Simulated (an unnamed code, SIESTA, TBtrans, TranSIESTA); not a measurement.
**Rh(111) with the stacking steps - - -: electron transport**

Which level of theory is enough for the transmission of Rh(111) with the stacking steps - - -? The current runs along the third cell vector; the first and last atoms are layers of the leads.

Program: SIESTA 5.4.2, TranSIESTA 5.4.2, TBtrans 5.4.2 and the unnamed code. Level of theory: PBE, numerical atomic orbitals (DZP), PseudoDojo norm-conserving files converted to PSML; other levels are named step by step, in the first sound run; inputs show where later runs differ. Results are calculated unless marked as measured.

**1. The starting structure**

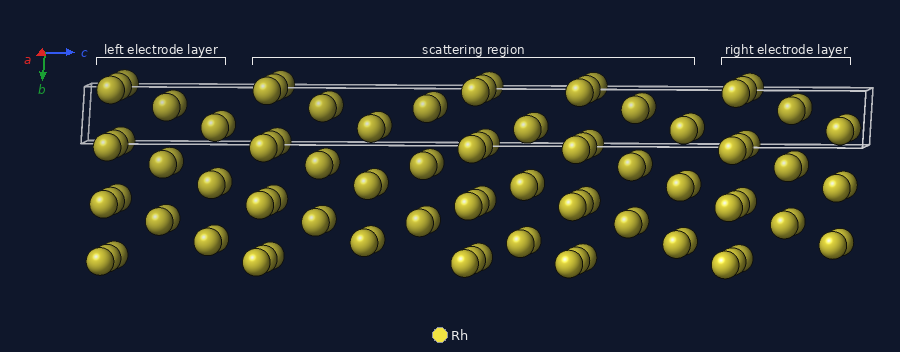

The starting structure, seen from the side, with the c axis across the page (rhodium yellow). 2×3×1 cells are drawn. Some periodic images of atoms are drawn too.

The cell holds 15 atoms: 15 Rh. Cell: a = 2.708 Å, b = 2.708 Å, c = 33.169 Å, α = 90.0°, β = 90.0°, γ = 60.0°. Regions: left electrode layer, 3 atoms (3 Rh); scattering region, 9 atoms (9 Rh); right electrode layer, 3 atoms (3 Rh). The structure's axis is c.

As a file:

```xyz
15
Lattice="2.7082 0.0000 0.0000 1.3541 2.3454 0.0000 0.0000 0.0000 33.1688" Properties=species:S:1:pos:R:3 pbc="T T T"
Rh    0.0000    0.0000    1.1056
Rh    1.3541    0.7818    3.3169
Rh    2.7082    1.5636    5.5281
Rh    0.0000    0.0000    7.7394
Rh    1.3541    0.7818    9.9506
Rh    2.7082    1.5636   12.1619
Rh    1.3541    0.7818   14.3731
Rh    0.0000    0.0000   16.5844
Rh    2.7082    1.5636   18.7956
Rh    0.0000    0.0000   21.0069
Rh    1.3541    0.7818   23.2181
Rh    2.7082    1.5636   25.4294
Rh    0.0000    0.0000   27.6406
Rh    1.3541    0.7818   29.8519
Rh    2.7082    1.5636   32.0631
```

**2. The electrode**

First the electrode alone: a periodic run of one principal layer, saved for the self-energies. Its Fermi level is the reference for all that follows.

File ELEC.fdf:

```
SystemLabel ELEC
NumberOfAtoms 3
NumberOfSpecies 1
%block ChemicalSpeciesLabel
  1 45 Rh
%endblock ChemicalSpeciesLabel
LatticeConstant 1.0 Ang
%block LatticeVectors
  2.708219 0.000000 0.000000
  1.354109 2.345386 0.000000
  0.000000 0.000000 6.633755
%endblock LatticeVectors
AtomicCoordinatesFormat Ang
%block AtomicCoordinatesAndAtomicSpecies
  0.000000 0.000000 1.105626 1
  1.354109 0.781795 3.316877 1
  2.708219 1.563591 5.528129 1
%endblock AtomicCoordinatesAndAtomicSpecies
XC.Functional GGA
XC.Authors PBE
PAO.BasisSize DZP
PAO.EnergyShift 0.01 Ry
PAO.SplitNorm 0.15
Mesh.Cutoff 300 Ry
ElectronicTemperature 300 K
Spin non-polarized
MaxSCFIterations 200
SCF.MustConverge true
SCF.DM.Tolerance 0.0001
SCF.H.Tolerance 0.001 eV
SCF.Mixer.Method Pulay
SCF.Mixer.Weight 0.05
SCF.Mixer.History 10
WriteMullikenPop 1
%block kgrid.MonkhorstPack
  10 0 0 0.0
  0 10 0 0.0
  0 0 14 0.0
%endblock kgrid.MonkhorstPack
Diag.ParallelOverK true
TS.HS.Save true
TS.DE.Save true
```

Launch:

```bash
> OMP_NUM_THREADS=1 mpirun -n 4 siesta ELEC.fdf > dzp.lead.out
```

The log of the run:

```text
[set-up: chosen lines alone; mixer, timer, moment and ruler lines and repeats of a warning are left out throughout]
                           *  WELCOME TO SIESTA  *
reinit: Reading from file ELEC.fdf
reinit: System Label: ELEC
Semicore shell(s) with  8 electrons included in the valence for Rh
%block PAO.Basis                 # Define Basis set
# WARNING: This information might be incomplete!
Rh                    5                    # Species label, number of l-shells
 n=4   0   1                         # n, l, Nzeta
   2.635
   1.000
 n=5   0   2                         # n, l, Nzeta
   7.297      5.403
   1.000      1.000
 n=4   1   1                         # n, l, Nzeta
   2.985
   1.000
 n=5   1   1                         # n, l, Nzeta
   7.297
   1.000
 n=4   2   2                         # n, l, Nzeta
   4.772      3.173
   1.000      1.000
%endblock PAO.Basis
siesta: System type = bulk
initatomlists: Number of atoms, orbitals, and projectors:      3    57    54
redata: Spin configuration                          = none
redata: Mesh Cutoff                                 =   300.0000 Ry
redata: Max. number of SCF Iter                     =      200
Total number of electrons:    51.000000
siesta: k-grid: Number of k-points = 760
Attempting to read DM from file... Failed...
InitMesh: MESH = 30 x 30 x 72 = 64800
InitMesh: Mesh cutoff (required, used) =   300.000   325.573 Ry
[...]
iscf     Eharris(eV)        E_KS(eV)     FreeEng(eV)     dDmax    Ef(eV) dHmax(eV)
   scf:    1    -9536.334868    -9563.842358    -9563.849145  0.559254 -0.648019  9.566516
   scf:    2    -9567.253919    -9565.577622    -9565.584990  0.073238 -0.929451  8.491015
   scf:    3    -9574.593827    -9571.984480    -9571.993461  0.518503 -3.214007  0.125764
   scf:    4    -9571.987382    -9571.987808    -9571.996685  0.014478 -3.147985  0.137288
   scf:    5    -9571.989021    -9571.988486    -9571.997355  0.004695 -3.218385  0.022089
   scf:    6    -9571.988546    -9571.988521    -9571.997395  0.000928 -3.219198  0.011329
   scf:    7    -9571.988513    -9571.988519    -9571.997402  0.000516 -3.223856  0.000769
   scf:    8    -9571.988502    -9571.988511    -9571.997399  0.000321 -3.226416  0.005900
   scf:    9    -9571.988524    -9571.988518    -9571.997402  0.000343 -3.224550  0.000084
mix: Pulay -- inversion failed, > SVD [rank/size] 3 / 8
   scf:   10    -9571.988519    -9571.988518    -9571.997402  0.000008 -3.224629  0.000134
SCF Convergence by DM+H criterion
max |DM_out - DM_in|         :     0.0000082676
max |H_out - H_in|      (eV) :     0.0001336994
SCF cycle converged after 10 iterations
[...]
siesta: E_KS(eV) =            -9571.9885
[...]
Max    0.000007    constrained
[...]
siesta: Final energy (eV):
siesta:  Band Struct. =   -1559.755753
siesta:       Kinetic =    3160.759350
siesta:       Hartree =    1565.906330
siesta:         Edftu =       0.000000
siesta:       Eso     =       0.000000
siesta:    Ext. field =       0.000000
siesta:         Exch. =   -1450.779337
siesta:         Corr. =     -92.294585
siesta:     Bulk bias =       0.000000
siesta:   Exch.-corr. =   -1543.073922
siesta:  Ion-electron =   -6573.194441
siesta:       Ion-ion =   -6182.385835
siesta:       Ekinion =       0.000000
siesta: D3 dispersion =       0.000000
siesta:         Total =   -9571.988518
siesta:         Fermi =      -3.224629
[...]
WARNING: BASIS_ENTHALPY and BASIS_HARRIS_ENTHALPY files are deprecated. They will be removed in future releases.
[...]
Mulliken Atomic Populations:
Atom #   charge [q] valence [e]  Species
     1     0.000000   17.000000  Rh
     2     0.000000   17.000000  Rh
     3    -0.000000   17.000000  Rh
--------------------
 Total     0.000000
[...]
Job completed
Job completed
```

Run time: 11 s. Hardware: 4 MPI ranks of Arm Neoverse V1, shared host; peak memory 0.68 GiB.

Numbers from this step:

| Property | Result |
| --- | --- |
| free energy | -9571.9974 eV |
| Fermi energy | -3.225 eV |
| orbitals | 57 |
| largest coupling past the next principal layer | 0 eV |

SIESTA lists orbital radii in bohr. The longest on the lead's atoms, 7.30 bohr, is 3.86 Å, so two such orbitals overlap up to 7.72 Å; the nearest atoms of layers two apart are 8.98 Å apart. The projectors of the pseudopotentials let the Hamiltonian reach a little farther than the overlap.

A principal layer may touch only the next one. The stored Hamiltonian has no element past the next layer.

**3. The junction at zero bias, case PBE, DZP**

This step: PBE, numerical atomic orbitals (DZP), PseudoDojo norm-conserving files converted to PSML; open system by non-equilibrium Green functions (TranSIESTA 5.4.2).

The scattering region is made self-consistent with the leads attached; the density comes from a contour in the complex plane, and the charge is free to flow in or out.

File DEV.fdf:

```
SystemLabel DEV
NumberOfAtoms 15
NumberOfSpecies 1
%block ChemicalSpeciesLabel
  1 45 Rh
%endblock ChemicalSpeciesLabel
LatticeConstant 1.0 Ang
%block LatticeVectors
  2.708219 0.000000 0.000000
  1.354109 2.345386 0.000000
  0.000000 0.000000 33.168773
%endblock LatticeVectors
AtomicCoordinatesFormat Ang
%block AtomicCoordinatesAndAtomicSpecies
  0.000000 0.000000 1.105626 1
  1.354109 0.781795 3.316877 1
  2.708219 1.563591 5.528129 1
  0.000000 0.000000 7.739380 1
  1.354109 0.781795 9.950632 1
  2.708219 1.563591 12.161883 1
  1.354109 0.781795 14.373135 1
  0.000000 0.000000 16.584386 1
  2.708219 1.563591 18.795638 1
  0.000000 0.000000 21.006890 1
  1.354109 0.781795 23.218141 1
  2.708219 1.563591 25.429393 1
  0.000000 0.000000 27.640644 1
  1.354109 0.781795 29.851896 1
  2.708219 1.563591 32.063147 1
%endblock AtomicCoordinatesAndAtomicSpecies
XC.Functional GGA
XC.Authors PBE
PAO.BasisSize DZP
PAO.EnergyShift 0.01 Ry
PAO.SplitNorm 0.15
Mesh.Cutoff 300 Ry
ElectronicTemperature 300 K
Spin non-polarized
MaxSCFIterations 200
SCF.MustConverge true
SCF.DM.Tolerance 0.002
SCF.H.Tolerance 0.03 eV
TS.SCF.DM.Tolerance 0.0001
TS.SCF.H.Tolerance 2.205e-04 Ry
SCF.Mixer.Method Pulay
SCF.Mixer.Weight 0.05
SCF.Mixer.History 10
WriteMullikenPop 1
%block kgrid.MonkhorstPack
  10 0 0 0.0
  0 10 0 0.0
  0 0 2 0.0
%endblock kgrid.MonkhorstPack
%block TS.Elecs
  Left
  Right
%endblock TS.Elecs
%block TS.Elec.Left
  HS ELEC.TSHS
  DM-init bulk
  chemical-potential Left
  semi-inf-direction -A3
  electrode-position 1
  bulk true
  Eta 0.0001 eV
  Out-of-core true
  tbt.Out-of-core false
%endblock TS.Elec.Left
%block TS.Elec.Right
  HS ELEC.TSHS
  DM-init bulk
  chemical-potential Right
  semi-inf-direction +A3
  electrode-position end -1
  bulk true
  Eta 0.0001 eV
  Out-of-core true
  tbt.Out-of-core false
%endblock TS.Elec.Right
%block TS.ChemPots
  Left
  Right
%endblock TS.ChemPots
%block TS.ChemPot.Left
  mu V/2
  contour.eq
    begin
      C-Left
      T-Left
    end
%endblock TS.ChemPot.Left
%block TS.Contour.C-Left
  part circle
  from -100.0 eV + V/2 to -10 kT + V/2
  points 40
  method g-legendre
%endblock TS.Contour.C-Left
%block TS.Contour.T-Left
  part tail
  from prev to inf
  points 10
  method g-fermi
%endblock TS.Contour.T-Left
%block TS.ChemPot.Right
  mu -V/2
  contour.eq
    begin
      C-Right
      T-Right
    end
%endblock TS.ChemPot.Right
%block TS.Contour.C-Right
  part circle
  from -100.0 eV - V/2 to -10 kT - V/2
  points 40
  method g-legendre
%endblock TS.Contour.C-Right
%block TS.Contour.T-Right
  part tail
  from prev to inf
  points 10
  method g-fermi
%endblock TS.Contour.T-Right
TS.Elecs.Neglect.Principal true
TS.Contours.Eq.Pole 2.5 eV
%block TS.Contours.nEq
  neq
%endblock TS.Contours.nEq
%block TS.Contour.nEq.neq
  part line
  from -|V|/2 - 5 kT to |V|/2 + 5 kT
  delta 0.02 eV
  method mid-rule
%endblock TS.Contour.nEq.neq
Diag.ParallelOverK true
SaveElectrostaticPotential true
DM.UseSaveDM true
SolutionMethod transiesta
TS.Voltage 0 eV
TS.SCF.dQ.Converge false
TS.Contours.nEq.Eta 0.005 eV
```

Launch:

```bash
> OMP_NUM_THREADS=1 mpirun -n 4 siesta DEV.fdf > dzp.scf0.out
```

The log of the run:

```text
[set-up: chosen lines alone; mixer, timer, moment and ruler lines and repeats of a warning are left out throughout]
                           *  WELCOME TO SIESTA  *
reinit: Reading from file DEV.fdf
reinit: System Label: DEV
Semicore shell(s) with  8 electrons included in the valence for Rh
# WARNING: This information might be incomplete!
siesta: System type = bulk
initatomlists: Number of atoms, orbitals, and projectors:     15   285   270
redata: Spin configuration                          = none
redata: Mesh Cutoff                                 =   300.0000 Ry
redata: Max. number of SCF Iter                     =      200
Total number of electrons:   255.000000
siesta: k-grid: Number of k-points = 116
Electrode: Left has very few k-points in the semi-infinite direction, at least 20 is recommended.
ts: Voltage                                         =    0.0000 Volts
ts: Electronic temperature                          =  300.000000 K
ts: Solution method                                 =    BTD
ts:           >> Electrodes <<
ts: >> Left
ts:   Semi-infinite direction for electrode         = negative wrt. E3
ts:   Chemical shift                                =    0.000000 eV
ts:   Electronic temperature                        =  300.000000 K
ts:   Bulk H, S in electrode region                 =    T
ts: >> Right
ts:   Semi-infinite direction for electrode         = positive wrt. E3
ts:   Chemical shift                                =    0.000000 eV
ts:   Electronic temperature                        =  300.000000 K
ts:   Bulk H, S in electrode region                 =    T
ts:            >> Residual contour <<
ts:    Number of poles                              =   16
ts:          >> Equilibrium contour <<
 Left principal cell is perfect!
 Right principal cell is perfect!
Attempting to read DM, EDM from TSDE file... Failed...
Attempting to read DM from file... Failed...
transiesta: Initialization run using siesta
InitMesh: MESH = 30 x 30 x 360 = 324000
InitMesh: Mesh cutoff (required, used) =   300.000   325.573 Ry
[...]
iscf     Eharris(eV)        E_KS(eV)     FreeEng(eV)     dDmax    Ef(eV) dHmax(eV)
   scf:    1   -47680.855514   -47818.916676   -47818.947817  0.581300 -0.635900 21.149610
   scf:    2   -47592.805903   -47749.528120   -47749.567705  0.156546 -1.282549164.244727
   scf:    3   -47563.467277   -47780.410246   -47780.447070  0.160608 -0.932885143.763098
   scf:    4   -47793.255288   -47787.649146   -47787.685825  0.054201 -0.746048126.964052
   scf:    5   -47858.657082   -47852.485349   -47852.536640  0.651366 -4.465107 21.491773
   scf:    6   -47858.555350   -47855.774366   -47855.824432  0.015172 -4.438338 17.287984
   scf:    7   -47859.742511   -47858.473235   -47858.521969  0.020553 -4.365986 13.005494
   scf:    8   -47858.744505   -47858.662700   -47858.711350  0.002296 -4.358929  9.247919
   scf:    9   -47860.138783   -47859.810455   -47859.858275  0.017070 -4.333680  2.924452
   scf:   10   -47859.830051   -47859.820925   -47859.868708  0.000467 -4.334999  2.347196
   scf:   11   -47859.553797   -47859.751928   -47859.799359  0.004559 -4.343952  5.030692
   scf:   12   -47859.864129   -47859.870550   -47859.918072  0.004727 -4.335727  0.605284
   scf:   13   -47859.866750   -47859.869698   -47859.917065  0.003667 -4.370382  1.019024
   scf:   14   -47859.873620   -47859.873412   -47859.920575  0.002547 -4.400390  0.034496
   scf:   15   -47859.873422   -47859.873426   -47859.920565  0.000351 -4.405233  0.072465
   scf:   16   -47859.873440   -47859.873438   -47859.920588  0.000221 -4.402936  0.037110
   scf:   17   -47859.873469   -47859.873455   -47859.920595  0.000154 -4.404409  0.057821
   scf:   18   -47859.873461   -47859.873468   -47859.920608  0.000189 -4.402904  0.042430
   scf:   19   -47859.873463   -47859.873470   -47859.920612  0.000081 -4.403109  0.011327
SCF Convergence by DM+H criterion
max |DM_out - DM_in|         :     0.0000808785
max |H_out - H_in|      (eV) :     0.0113268525
SCF cycle converged after 19 iterations
[...]
*  WELCOME TO TRANSIESTA  *
[...]
transiesta: Initializing bulk DM in electrodes.
[...]
transiesta: Charge distribution, target =    255.00000
Total charge                  [Q]  :    255.00019
Device                        [D]  :    152.49462
Left                          [E1] :    50.49311
Left                 / device [C1] :     0.50724
Right                         [E2] :    50.49311
Right                / device [C2] :     0.50521
Other                         [O]  :      0.50689
Excess charge                [dQ]  :  1.86484E-04
ts-q:         D        E1        C1        E2        C2         dQ
ts-q:   152.438    50.493     0.555    50.493     0.527  0.134E-01
[...]
iscf     Eharris(eV)        E_KS(eV)     FreeEng(eV)     dDmax    Ef(eV) dHmax(eV)
ts-scf:    1   -55333.489173   -55332.707906   -55332.707906  0.021877 -4.403109  7.859260
ts-q:   156.759    50.493    -0.094    50.493     0.680  0.384E+01
ts-scf:    2   -54024.511171   -55066.867773   -55066.867773  0.289527 -4.403109294.592405
[... further lines left out ...]
ts-q:   152.491    50.493     0.510    50.493     0.508  0.284E-02
ts-scf:    9   -55331.500736   -55331.641221   -55331.641221  0.002303 -4.403109  0.234347
ts-q:   152.491    50.493     0.508    50.493     0.506 -0.236E-02
ts-scf:   10   -55331.628591   -55331.638271   -55331.638271  0.001704 -4.403109  0.065066
ts-q:   152.493    50.493     0.507    50.493     0.505 -0.111E-02
ts-scf:   11   -55331.771129   -55331.704062   -55331.704062  0.001385 -4.403109  0.142171
ts-q:   152.493    50.493     0.509    50.493     0.507  0.252E-02
ts-scf:   12   -55331.892528   -55331.796260   -55331.796260  0.000996 -4.403109  0.076242
ts-q:   152.493    50.493     0.509    50.493     0.506  0.138E-02
ts-scf:   13   -55331.752917   -55331.775288   -55331.775288  0.000329 -4.403109  0.009140
ts-q:   152.493    50.493     0.509    50.493     0.506  0.925E-03
ts-scf:   14   -55331.791185   -55331.783506   -55331.783506  0.000241 -4.403109  0.004496
ts-q:   152.493    50.493     0.509    50.493     0.506  0.878E-03
ts-scf:   15   -55331.783231   -55331.783397   -55331.783397  0.000047 -4.403109  0.005032
ts-q:   152.493    50.493     0.509    50.493     0.506  0.533E-03
ts-scf:   16   -55331.734588   -55331.759198   -55331.759198  0.000311 -4.403109  0.006570
ts-q:   152.493    50.493     0.509    50.493     0.506  0.635E-03
ts-scf:   17   -55331.758700   -55331.758889   -55331.758889  0.000047 -4.403109  0.005157
ts-q:   152.493    50.493     0.509    50.493     0.506  0.716E-03
ts-scf:   18   -55331.752615   -55331.755704   -55331.755704  0.000057 -4.403109  0.003267
ts-q:   152.493    50.493     0.509    50.493     0.506  0.688E-03
ts-scf:   19   -55331.751527   -55331.753633   -55331.753633  0.000026 -4.403109  0.003747
ts-q:   152.493    50.493     0.509    50.493     0.506  0.689E-03
ts-scf:   20   -55331.757705   -55331.755668   -55331.755668  0.000028 -4.403109  0.002887
SCF Convergence by DM+H criterion
max |DM_out - DM_in|         :     0.0000276640
max |H_out - H_in|      (eV) :     0.0028870249
     Q(TS) - Q(dev)          :     0.0006894889
SCF cycle converged after 20 iterations
[...]
siesta: E_KS(eV) =           -47859.9133
[...]
Max    0.173046    constrained
[...]
Max    0.173046    constrained
[...]
transiesta: Charge distribution, target =    255.00000
Total charge                  [Q]  :    255.00069
Device                        [D]  :    152.49291
Left                          [E1] :    50.49311
Left                 / device [C1] :     0.50854
Right                         [E2] :    50.49311
Right                / device [C2] :     0.50613
Other                         [O]  :      0.50689
Excess charge                [dQ]  :  6.89489E-04
[...]
siesta: Final energy (eV):
siesta:  Band Struct. =   -8102.097205
siesta:       Kinetic =   15804.456976
siesta:       Hartree =    7526.410560
siesta:         Edftu =       0.000000
siesta:       Eso     =       0.000000
siesta:    Ext. field =       0.000000
siesta:         Exch. =   -7253.951902
siesta:         Corr. =    -461.478675
siesta:     Bulk bias =       0.000000
siesta:   Exch.-corr. =   -7715.430577
siesta:  Ion-electron =  -32563.617567
siesta:       Ion-ion =  -30911.732677
siesta:       Ekinion =       0.000000
siesta: D3 dispersion =       0.000000
siesta:         Total =  -47859.913286
ts:         E-dN  =       0.000000
ts:     Band Stru =   -4870.508728
ts:       Kinetic =    9488.712979
ts:      Ion-elec =  -33719.715952
ts:         Total =  -55331.755668
siesta:         Fermi =      -4.403109
siesta: Atomic forces (eV/Ang):
siesta:      1    0.000000    0.000000   -0.000096
siesta:      2    0.000002    0.000001   -0.065304
siesta:      3   -0.000006   -0.000004   -0.063196
siesta:      4    0.000003    0.000002    0.010816
siesta:      5    0.000005    0.000003   -0.133031
siesta:      6   -0.000103   -0.000061    0.013353
siesta:      7    0.000012    0.000008    0.173016
siesta:      8   -0.000011   -0.000006   -0.173046
siesta:      9    0.000101    0.000058   -0.013302
siesta:     10   -0.000004   -0.000002    0.131684
siesta:     11   -0.000001   -0.000000   -0.063638
siesta:     12   -0.000006   -0.000003    0.010069
siesta:     13    0.000008    0.000004    0.116673
siesta:     14    0.000001    0.000000    0.055668
siesta:     15   -0.000001   -0.000001    0.000320
siesta: ----------------------------------------
siesta:    Tot   -0.000000   -0.000001   -0.000015
[...]
WARNING: BASIS_ENTHALPY and BASIS_HARRIS_ENTHALPY files are deprecated. They will be removed in future releases.
[...]
Mulliken Atomic Populations:
Atom #   charge [q] valence [e]  Species
     1    -0.000000   17.000000  Rh
     2     0.000080   16.999920  Rh
     3    -0.000906   17.000906  Rh
     4     0.000193   16.999807  Rh
     5     0.004597   16.995403  Rh
     6    -0.007531   17.007531  Rh
     7     0.003269   16.996731  Rh
     8     0.003260   16.996740  Rh
     9    -0.007532   17.007532  Rh
    10     0.004636   16.995364  Rh
    11    -0.001120   17.001120  Rh
    12    -0.000014   17.000014  Rh
    13     0.000369   16.999631  Rh
    14     0.000012   16.999988  Rh
    15    -0.000000   17.000000  Rh
--------------------
 Total    -0.000689
[...]
Job completed
Job completed
```

Run time: 3.3 min. Hardware: 4 MPI ranks; peak memory 0.97 GiB.

This step gave:

| Item | Value |
| --- | --- |
| orbitals | 285 |
| excess charge of the open region | 6.89e-4 e |

The open region is not held to a fixed charge; it ends 6.9e-4 electron over neutrality, which is small.

[end of part 1 of 4]

[Logs are printed without paths, hosts, clocks, repeated set-up lines and the standing remarks that a program may print on its own settings, such as how far it seeks lower states.]

[Hosts, paths, dates, database ids (printed as entryN), source tags and the programs' standing remarks are cut or masked in the printed files.]

[The hand estimate by Mott's formula is printed only where it lies within 25 % of the full integral.]
